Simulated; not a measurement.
# Si$_{2}$H$_{8}$O: molecular dynamics (part 1 of 5)

The run: molecular dynamics of Si$_{2}$H$_{8}$O. Method and program: RKS r2SCAN/def2-SVP.

It belongs to a series of runs on one base structure; here: dynamics from the highest image of the converged band. Figures and captions count atoms from 1; the log counts them from 0 in places.

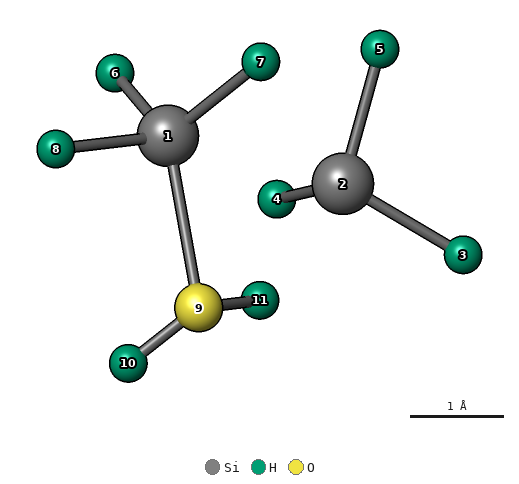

The input geometry (ball-and-stick view, seen at a tilt; atoms are numbered from 1 in the order of the input). Bond lengths as drawn: H–O 0.98 to 1.08 Å, H–Si 1.48 to 1.51 Å and O–Si 1.90 Å.

## The input
```yaml
crystal:
  periodic: [false, false, false]
  atoms:
    - { symbol: Si, position_ang: [-0.318329, 0.078423, -0.095038] }
    - { symbol: Si, position_ang: [-0.105509, 0.200534, 2.676927] }
    - { symbol: H, position_ang: [-0.956962, 0.656749, 3.83516] }
    - { symbol: H, position_ang: [0.637398, -1.01459, 3.162659] }
    - { symbol: H, position_ang: [0.937042, 1.269634, 2.5045] }
    - { symbol: H, position_ang: [1.012116, -0.546088, 0.181787] }
    - { symbol: H, position_ang: [-0.31488, 1.559373, -0.167683] }
    - { symbol: H, position_ang: [-0.634122, -0.42529, -1.480853] }
    - { symbol: O, position_ang: [-2.030886, -0.530273, 0.448245] }
    - { symbol: H, position_ang: [-2.255106, -1.451374, 0.211932] }
    - { symbol: H, position_ang: [-1.660365, -0.426798, 1.457663] }
basis:
  gaussian: { orbitals: def2-SVP }
hamiltonian:
  xc: r2scan
md:
  timestep: 0.5
  n_steps: 159
  ensemble: nve
  temperature: 300.0
  initial_velocities: maxwell_boltzmann
  seed: 8000
```

Launched with:
```bash
dft run input.yaml --threads 2 --pin off --max-ram 3072MiB --backend cpu --events-out ev --progress --plain --runs-dir out
```

## The program's output
```
Engine: dft, aarch64-unknown-linux-gnu
Functional definition: r2SCAN
  parameter k0 = 0.174
  parameter k1 = 0.065
  parameter a1 = 4.9479
  exchange = r2scan_x(k0 = k0, k1 = k1, a1 = a1)
  correlation = r2scan_c
999 factors; their error is unknown
mean field evaluation 1: about -17918.2536 eV, gradient 3.9e1 eV
mean field evaluation 2: about -17913.2170 eV, gradient 6.7e1 eV
mean field evaluation 4: about -17921.2417 eV, gradient 1.9e0 eV
mean field evaluation 8: about -17921.1813 eV, gradient 4.5e-2 eV
mean field -17921.18133519 eV, -658.5912666552 hartree, gradient 3.9e-5 eV, S^2 0.000000; 0 other end points of the search recorded, 0 dependent functions left out
the calculation of the forces begins
reference -17921.18134583 eV, -658.5912670464 hartree; 22, 22 occupied and 68, 68 virtual orbitals, 999 factors
md step     0: t =     0.00 fs  T =   300.0 K  F+E_penalty+E_count = -17921.18133519 eV  E_kin = 0.349002 eV  conserved = -17920.83233319 eV  (25 SCF iters)
these checks for a lower state are left out or cut short: starts, cluster_reference, orbital_swaps, neighbouring_geometries, increment
999 factors; their error is unknown
mean field evaluation 16: about -17921.2482 eV, gradient 9.9e-1 eV
mean field -17921.17576475 eV, -658.5910619452 hartree, gradient 6.5e-6 eV, S^2 0.000000; 0 other end points of the search recorded, 0 dependent functions left out
the calculation of the forces begins
reference -17921.17577540 eV, -658.5910623366 hartree; 22, 22 occupied and 68, 68 virtual orbitals, 999 factors
md step     1: t =     0.50 fs  T =   295.2 K  F+E_penalty+E_count = -17921.17576475 eV  E_kin = 0.343449 eV  conserved = -17920.83231525 eV  (29 SCF iters)
[... from here on the SCF iterations and repeated set-up lines of each step are left out, up to the last step ...]
md step     2: t =     1.00 fs  T =   282.2 K  F+E_penalty+E_count = -17921.16053939 eV  E_kin = 0.328334 eV  conserved = -17920.83220497 eV  (29 SCF iters)
md step     3: t =     1.50 fs  T =   262.6 K  F+E_penalty+E_count = -17921.13753506 eV  E_kin = 0.305520 eV  conserved = -17920.83201521 eV  (29 SCF iters)
md step     4: t =     2.00 fs  T =   239.0 K  F+E_penalty+E_count = -17921.10985535 eV  E_kin = 0.278077 eV  conserved = -17920.83177847 eV  (29 SCF iters)
md step     5: t =     2.50 fs  T =   214.7 K  F+E_penalty+E_count = -17921.08131313 eV  E_kin = 0.249772 eV  conserved = -17920.83154125 eV  (30 SCF iters)
md step     6: t =     3.00 fs  T =   192.9 K  F+E_penalty+E_count = -17921.05570560 eV  E_kin = 0.224354 eV  conserved = -17920.83135179 eV  (30 SCF iters)
md step     7: t =     3.50 fs  T =   176.0 K  F+E_penalty+E_count = -17921.03605202 eV  E_kin = 0.204802 eV  conserved = -17920.83124961 eV  (30 SCF iters)
md step     8: t =     4.00 fs  T =   165.7 K  F+E_penalty+E_count = -17921.02398884 eV  E_kin = 0.192737 eV  conserved = -17920.83125225 eV  (30 SCF iters)
md step     9: t =     4.50 fs  T =   161.7 K  F+E_penalty+E_count = -17921.01950449 eV  E_kin = 0.188155 eV  conserved = -17920.83134952 eV  (31 SCF iters)
md step    10: t =     5.00 fs  T =   163.0 K  F+E_penalty+E_count = -17921.02109046 eV  E_kin = 0.189581 eV  conserved = -17920.83150917 eV  (31 SCF iters)
md step    11: t =     5.50 fs  T =   167.2 K  F+E_penalty+E_count = -17921.02623457 eV  E_kin = 0.194546 eV  conserved = -17920.83168809 eV  (31 SCF iters)
md step    12: t =     6.00 fs  T =   172.1 K  F+E_penalty+E_count = -17921.03207793 eV  E_kin = 0.200232 eV  conserved = -17920.83184639 eV  (31 SCF iters)
md step    13: t =     6.50 fs  T =   175.4 K  F+E_penalty+E_count = -17921.03603465 eV  E_kin = 0.204077 eV  conserved = -17920.83195803 eV  (30 SCF iters)
md step    14: t =     7.00 fs  T =   175.5 K  F+E_penalty+E_count = -17921.03622609 eV  E_kin = 0.204215 eV  conserved = -17920.83201112 eV  (30 SCF iters)
md step    15: t =     7.50 fs  T =   171.7 K  F+E_penalty+E_count = -17921.03169281 eV  E_kin = 0.199688 eV  conserved = -17920.83200457 eV  (30 SCF iters)
md step    16: t =     8.00 fs  T =   163.7 K  F+E_penalty+E_count = -17921.02243408 eV  E_kin = 0.190491 eV  conserved = -17920.83194295 eV  (26 SCF iters)
md step    17: t =     8.50 fs  T =   152.6 K  F+E_penalty+E_count = -17921.00933986 eV  E_kin = 0.177504 eV  conserved = -17920.83183550 eV  (30 SCF iters)
md step    18: t =     9.00 fs  T =   139.6 K  F+E_penalty+E_count = -17920.99404637 eV  E_kin = 0.162350 eV  conserved = -17920.83169659 eV  (30 SCF iters)
md step    19: t =     9.50 fs  T =   126.5 K  F+E_penalty+E_count = -17920.97871757 eV  E_kin = 0.147173 eV  conserved = -17920.83154449 eV  (31 SCF iters)
md step    20: t =    10.00 fs  T =   115.5 K  F+E_penalty+E_count = -17920.96575075 eV  E_kin = 0.134350 eV  conserved = -17920.83140073 eV  (30 SCF iters)
md step    21: t =    10.50 fs  T =   108.4 K  F+E_penalty+E_count = -17920.95741839 eV  E_kin = 0.126129 eV  conserved = -17920.83128913 eV  (30 SCF iters)
md step    22: t =    11.00 fs  T =   106.8 K  F+E_penalty+E_count = -17920.95548665 eV  E_kin = 0.124257 eV  conserved = -17920.83122968 eV  (30 SCF iters)
md step    23: t =    11.50 fs  T =   111.5 K  F+E_penalty+E_count = -17920.96089722 eV  E_kin = 0.129664 eV  conserved = -17920.83123316 eV  (30 SCF iters)
md step    24: t =    12.00 fs  T =   122.3 K  F+E_penalty+E_count = -17920.97359672 eV  E_kin = 0.142298 eV  conserved = -17920.83129840 eV  (30 SCF iters)
md step    25: t =    12.50 fs  T =   138.5 K  F+E_penalty+E_count = -17920.99255552 eV  E_kin = 0.161142 eV  conserved = -17920.83141353 eV  (30 SCF iters)
md step    26: t =    13.00 fs  T =   158.5 K  F+E_penalty+E_count = -17921.01595572 eV  E_kin = 0.184395 eV  conserved = -17920.83156035 eV  (30 SCF iters)
md step    27: t =    13.50 fs  T =   180.3 K  F+E_penalty+E_count = -17921.04148063 eV  E_kin = 0.209762 eV  conserved = -17920.83171868 eV  (29 SCF iters)
md step    28: t =    14.00 fs  T =   201.8 K  F+E_penalty+E_count = -17921.06663449 eV  E_kin = 0.234763 eV  conserved = -17920.83187126 eV  (29 SCF iters)
md step    29: t =    14.50 fs  T =   220.9 K  F+E_penalty+E_count = -17921.08903744 eV  E_kin = 0.257036 eV  conserved = -17920.83200178 eV  (29 SCF iters)
md step    30: t =    15.00 fs  T =   236.0 K  F+E_penalty+E_count = -17921.10669133 eV  E_kin = 0.274597 eV  conserved = -17920.83209432 eV  (29 SCF iters)
md step    31: t =    15.50 fs  T =   245.9 K  F+E_penalty+E_count = -17921.11822297 eV  E_kin = 0.286088 eV  conserved = -17920.83213529 eV  (29 SCF iters)
md step    32: t =    16.00 fs  T =   250.1 K  F+E_penalty+E_count = -17921.12309937 eV  E_kin = 0.290986 eV  conserved = -17920.83211298 eV  (29 SCF iters)
md step    33: t =    16.50 fs  T =   249.1 K  F+E_penalty+E_count = -17921.12180245 eV  E_kin = 0.289780 eV  conserved = -17920.83202270 eV  (29 SCF iters)
md step    34: t =    17.00 fs  T =   244.2 K  F+E_penalty+E_count = -17921.11590153 eV  E_kin = 0.284035 eV  conserved = -17920.83186646 eV  (26 SCF iters)
md step    35: t =    17.50 fs  T =   237.5 K  F+E_penalty+E_count = -17921.10796534 eV  E_kin = 0.276299 eV  conserved = -17920.83166650 eV  (29 SCF iters)
md step    36: t =    18.00 fs  T =   231.9 K  F+E_penalty+E_count = -17921.10121333 eV  E_kin = 0.269753 eV  conserved = -17920.83146057 eV  (29 SCF iters)
md step    37: t =    18.50 fs  T =   230.0 K  F+E_penalty+E_count = -17921.09892245 eV  E_kin = 0.267626 eV  conserved = -17920.83129672 eV  (29 SCF iters)
md step    38: t =    19.00 fs  T =   234.2 K  F+E_penalty+E_count = -17921.10368526 eV  E_kin = 0.272466 eV  conserved = -17920.83121901 eV  (29 SCF iters)
md step    39: t =    19.50 fs  T =   245.4 K  F+E_penalty+E_count = -17921.11672828 eV  E_kin = 0.285475 eV  conserved = -17920.83125301 eV  (29 SCF iters)
md step    40: t =    20.00 fs  T =   263.1 K  F+E_penalty+E_count = -17921.13752519 eV  E_kin = 0.306132 eV  conserved = -17920.83139366 eV  (29 SCF iters)
md step    41: t =    20.50 fs  T =   285.6 K  F+E_penalty+E_count = -17921.16387486 eV  E_kin = 0.332269 eV  conserved = -17920.83160575 eV  (29 SCF iters)
md step    42: t =    21.00 fs  T =   310.0 K  F+E_penalty+E_count = -17921.19244207 eV  E_kin = 0.360606 eV  conserved = -17920.83183604 eV  (29 SCF iters)
md step    43: t =    21.50 fs  T =   333.1 K  F+E_penalty+E_count = -17921.21958095 eV  E_kin = 0.387552 eV  conserved = -17920.83202945 eV  (29 SCF iters)
md step    44: t =    22.00 fs  T =   352.5 K  F+E_penalty+E_count = -17921.24217491 eV  E_kin = 0.410025 eV  conserved = -17920.83214989 eV  (29 SCF iters)
md step    45: t =    22.50 fs  T =   366.2 K  F+E_penalty+E_count = -17921.25822844 eV  E_kin = 0.426046 eV  conserved = -17920.83218262 eV  (29 SCF iters)
md step    46: t =    23.00 fs  T =   373.9 K  F+E_penalty+E_count = -17921.26710803 eV  E_kin = 0.434971 eV  conserved = -17920.83213691 eV  (29 SCF iters)
md step    47: t =    23.50 fs  T =   376.0 K  F+E_penalty+E_count = -17921.26943505 eV  E_kin = 0.437403 eV  conserved = -17920.83203229 eV  (29 SCF iters)
md step    48: t =    24.00 fs  T =   373.8 K  F+E_penalty+E_count = -17921.26677196 eV  E_kin = 0.434876 eV  conserved = -17920.83189594 eV  (29 SCF iters)
md step    49: t =    24.50 fs  T =   369.2 K  F+E_penalty+E_count = -17921.26121505 eV  E_kin = 0.429464 eV  conserved = -17920.83175056 eV  (29 SCF iters)
md step    50: t =    25.00 fs  T =   364.0 K  F+E_penalty+E_count = -17921.25502832 eV  E_kin = 0.423415 eV  conserved = -17920.83161364 eV  (29 SCF iters)
md step    51: t =    25.50 fs  T =   360.1 K  F+E_penalty+E_count = -17921.25037260 eV  E_kin = 0.418879 eV  conserved = -17920.83149335 eV  (29 SCF iters)
md step    52: t =    26.00 fs  T =   359.1 K  F+E_penalty+E_count = -17921.24915889 eV  E_kin = 0.417766 eV  conserved = -17920.83139274 eV  (27 SCF iters)
md step    53: t =    26.50 fs  T =   362.5 K  F+E_penalty+E_count = -17921.25298994 eV  E_kin = 0.421677 eV  conserved = -17920.83131312 eV  (29 SCF iters)
md step    54: t =    27.00 fs  T =   371.2 K  F+E_penalty+E_count = -17921.26312983 eV  E_kin = 0.431871 eV  conserved = -17920.83125841 eV  (29 SCF iters)
md step    55: t =    27.50 fs  T =   386.1 K  F+E_penalty+E_count = -17921.28043298 eV  E_kin = 0.449195 eV  conserved = -17920.83123793 eV  (29 SCF iters)
md step    56: t =    28.00 fs  T =   407.4 K  F+E_penalty+E_count = -17921.30520028 eV  E_kin = 0.473937 eV  conserved = -17920.83126375 eV  (29 SCF iters)
md step    57: t =    28.50 fs  T =   434.7 K  F+E_penalty+E_count = -17921.33699866 eV  E_kin = 0.505655 eV  conserved = -17920.83134383 eV  (29 SCF iters)
md step    58: t =    29.00 fs  T =   466.8 K  F+E_penalty+E_count = -17921.37454150 eV  E_kin = 0.543066 eV  conserved = -17920.83147588 eV  (29 SCF iters)
md step    59: t =    29.50 fs  T =   502.1 K  F+E_penalty+E_count = -17921.41573662 eV  E_kin = 0.584094 eV  conserved = -17920.83164305 eV  (29 SCF iters)
md step    60: t =    30.00 fs  T =   538.2 K  F+E_penalty+E_count = -17921.45796109 eV  E_kin = 0.626145 eV  conserved = -17920.83181622 eV  (28 SCF iters)
md step    61: t =    30.50 fs  T =   573.0 K  F+E_penalty+E_count = -17921.49852071 eV  E_kin = 0.666558 eV  conserved = -17920.83196288 eV  (28 SCF iters)
md step    62: t =    31.00 fs  T =   604.4 K  F+E_penalty+E_count = -17921.53516154 eV  E_kin = 0.703104 eV  conserved = -17920.83205769 eV  (29 SCF iters)
md step    63: t =    31.50 fs  T =   631.3 K  F+E_penalty+E_count = -17921.56647509 eV  E_kin = 0.734390 eV  conserved = -17920.83208545 eV  (29 SCF iters)
md step    64: t =    32.00 fs  T =   653.3 K  F+E_penalty+E_count = -17921.59211057 eV  E_kin = 0.760062 eV  conserved = -17920.83204870 eV  (29 SCF iters)
md step    65: t =    32.50 fs  T =   671.2 K  F+E_penalty+E_count = -17921.61275289 eV  E_kin = 0.780795 eV  conserved = -17920.83195748 eV  (29 SCF iters)
md step    66: t =    33.00 fs  T =   686.0 K  F+E_penalty+E_count = -17921.62993851 eV  E_kin = 0.798109 eV  conserved = -17920.83182963 eV  (28 SCF iters)
md step    67: t =    33.50 fs  T =   699.8 K  F+E_penalty+E_count = -17921.64575939 eV  E_kin = 0.814072 eV  conserved = -17920.83168737 eV  (28 SCF iters)
md step    68: t =    34.00 fs  T =   714.3 K  F+E_penalty+E_count = -17921.66250508 eV  E_kin = 0.830951 eV  conserved = -17920.83155410 eV  (28 SCF iters)
md step    69: t =    34.50 fs  T =   731.4 K  F+E_penalty+E_count = -17921.68228157 eV  E_kin = 0.850828 eV  conserved = -17920.83145385 eV  (28 SCF iters)
md step    70: t =    35.00 fs  T =   752.4 K  F+E_penalty+E_count = -17921.70665391 eV  E_kin = 0.875249 eV  conserved = -17920.83140446 eV  (28 SCF iters)
md step    71: t =    35.50 fs  T =   777.9 K  F+E_penalty+E_count = -17921.73639135 eV  E_kin = 0.904979 eV  conserved = -17920.83141198 eV  (27 SCF iters)
md step    72: t =    36.00 fs  T =   807.9 K  F+E_penalty+E_count = -17921.77137763 eV  E_kin = 0.939906 eV  conserved = -17920.83147207 eV  (28 SCF iters)
md step    73: t =    36.50 fs  T =   841.6 K  F+E_penalty+E_count = -17921.81068959 eV  E_kin = 0.979118 eV  conserved = -17920.83157121 eV  (28 SCF iters)
md step    74: t =    37.00 fs  T =   877.7 K  F+E_penalty+E_count = -17921.85280321 eV  E_kin = 1.021110 eV  conserved = -17920.83169347 eV  (28 SCF iters)
md step    75: t =    37.50 fs  T =   914.6 K  F+E_penalty+E_count = -17921.89584675 eV  E_kin = 1.064025 eV  conserved = -17920.83182143 eV  (28 SCF iters)
md step    76: t =    38.00 fs  T =   950.6 K  F+E_penalty+E_count = -17921.93786588 eV  E_kin = 1.105928 eV  conserved = -17920.83193783 eV  (28 SCF iters)
md step    77: t =    38.50 fs  T =   984.3 K  F+E_penalty+E_count = -17921.97709606 eV  E_kin = 1.145074 eV  conserved = -17920.83202242 eV  (28 SCF iters)
md step    78: t =    39.00 fs  T =  1014.5 K  F+E_penalty+E_count = -17922.01226538 eV  E_kin = 1.180205 eV  conserved = -17920.83206029 eV  (28 SCF iters)
md step    79: t =    39.50 fs  T =  1040.8 K  F+E_penalty+E_count = -17922.04286362 eV  E_kin = 1.210826 eV  conserved = -17920.83203794 eV  (28 SCF iters)
md step    80: t =    40.00 fs  T =  1063.6 K  F+E_penalty+E_count = -17922.06931903 eV  E_kin = 1.237360 eV  conserved = -17920.83195914 eV  (28 SCF iters)
md step    81: t =    40.50 fs  T =  1084.0 K  F+E_penalty+E_count = -17922.09295375 eV  E_kin = 1.261113 eV  conserved = -17920.83184076 eV  (29 SCF iters)
md step    82: t =    41.00 fs  T =  1103.7 K  F+E_penalty+E_count = -17922.11570940 eV  E_kin = 1.283997 eV  conserved = -17920.83171249 eV  (29 SCF iters)
md step    83: t =    41.50 fs  T =  1124.4 K  F+E_penalty+E_count = -17922.13968501 eV  E_kin = 1.308079 eV  conserved = -17920.83160587 eV  (29 SCF iters)
md step    84: t =    42.00 fs  T =  1147.6 K  F+E_penalty+E_count = -17922.16663342 eV  E_kin = 1.335087 eV  conserved = -17920.83154638 eV  (29 SCF iters)
md step    85: t =    42.50 fs  T =  1174.2 K  F+E_penalty+E_count = -17922.19755520 eV  E_kin = 1.366008 eV  conserved = -17920.83154697 eV  (29 SCF iters)
md step    86: t =    43.00 fs  T =  1204.2 K  F+E_penalty+E_count = -17922.23249163 eV  E_kin = 1.400886 eV  conserved = -17920.83160519 eV  (29 SCF iters)
md step    87: t =    43.50 fs  T =  1236.8 K  F+E_penalty+E_count = -17922.27056314 eV  E_kin = 1.438859 eV  conserved = -17920.83170443 eV  (29 SCF iters)
md step    88: t =    44.00 fs  T =  1270.8 K  F+E_penalty+E_count = -17922.31023361 eV  E_kin = 1.478415 eV  conserved = -17920.83181898 eV  (28 SCF iters)
md step    89: t =    44.50 fs  T =  1304.7 K  F+E_penalty+E_count = -17922.34971195 eV  E_kin = 1.517788 eV  conserved = -17920.83192392 eV  (28 SCF iters)
md step    90: t =    45.00 fs  T =  1337.0 K  F+E_penalty+E_count = -17922.38734747 eV  E_kin = 1.555345 eV  conserved = -17920.83200270 eV  (28 SCF iters)
md step    91: t =    45.50 fs  T =  1366.6 K  F+E_penalty+E_count = -17922.42188516 eV  E_kin = 1.589830 eV  conserved = -17920.83205476 eV  (26 SCF iters)
md step    92: t =    46.00 fs  T =  1392.9 K  F+E_penalty+E_count = -17922.45249052 eV  E_kin = 1.620401 eV  conserved = -17920.83208937 eV  (28 SCF iters)
md step    93: t =    46.50 fs  T =  1415.3 K  F+E_penalty+E_count = -17922.47859932 eV  E_kin = 1.646480 eV  conserved = -17920.83211925 eV  (28 SCF iters)
md step    94: t =    47.00 fs  T =  1433.5 K  F+E_penalty+E_count = -17922.49974053 eV  E_kin = 1.667594 eV  conserved = -17920.83214665 eV  (28 SCF iters)
md step    95: t =    47.50 fs  T =  1447.0 K  F+E_penalty+E_count = -17922.51550545 eV  E_kin = 1.683347 eV  conserved = -17920.83215889 eV  (28 SCF iters)
md step    96: t =    48.00 fs  T =  1455.8 K  F+E_penalty+E_count = -17922.52572383 eV  E_kin = 1.693589 eV  conserved = -17920.83213499 eV  (28 SCF iters)
md step    97: t =    48.50 fs  T =  1460.2 K  F+E_penalty+E_count = -17922.53077274 eV  E_kin = 1.698714 eV  conserved = -17920.83205843 eV  (28 SCF iters)
md step    98: t =    49.00 fs  T =  1461.2 K  F+E_penalty+E_count = -17922.53182007 eV  E_kin = 1.699890 eV  conserved = -17920.83193051 eV  (28 SCF iters)
md step    99: t =    49.50 fs  T =  1460.5 K  F+E_penalty+E_count = -17922.53079962 eV  E_kin = 1.699025 eV  conserved = -17920.83177472 eV  (28 SCF iters)
md step   100: t =    50.00 fs  T =  1459.9 K  F+E_penalty+E_count = -17922.53004952 eV  E_kin = 1.698417 eV  conserved = -17920.83163216 eV  (28 SCF iters)
md step   101: t =    50.50 fs  T =  1461.4 K  F+E_penalty+E_count = -17922.53168508 eV  E_kin = 1.700137 eV  conserved = -17920.83154801 eV  (28 SCF iters)
md step   102: t =    51.00 fs  T =  1465.9 K  F+E_penalty+E_count = -17922.53691465 eV  E_kin = 1.705360 eV  conserved = -17920.83155417 eV  (28 SCF iters)
```

The r2SCAN/def2-SVP dynamics run behind this (11 atoms in its input) took 6.3 min on 2 threads of Arm Neoverse V2, with a peak memory of 0.16 GiB. The host was shared, so the time is rough. The program was a development build.
